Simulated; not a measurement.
# Layer-resolved density of states of two layers of 1T-BiSI

The density of states of two layers of 1T-BiSI, projected onto the atoms of each layer (PBE-D4, 18 × 18 k-points in the plane). Symbols along the top name the layers, the dashed line is the valence edge. The brightest or darkest 1 % of values share one colour.

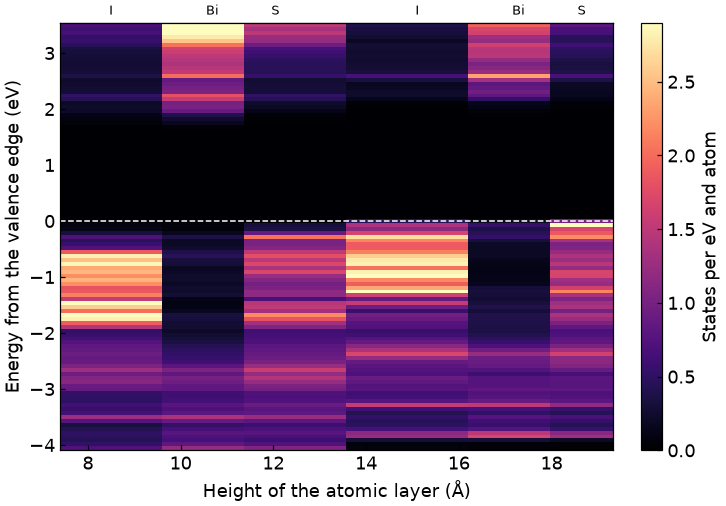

On this mesh of k-points the gap is 1.68 eV, and no layer has states in it. In the top 1 eV of the valence band the I layer at 15.1 Å has the most states per atom (2.10 per eV), in the lowest 1 eV of the conduction band the Bi layer at 10.7 Å (0.96). Only some of the empty bands were computed, so the map stops below the last of them and may lack states near its top. Spin–orbit coupling is left out. Whether such a sheet can be made isn't tested here.

Run time: 24 s on 4 threads of Arm Neoverse V2, shared host (SCF and DOS, PBE-D4, BiSI, 6 atoms, k-mesh 18×18×1, cutoff 420 eV).
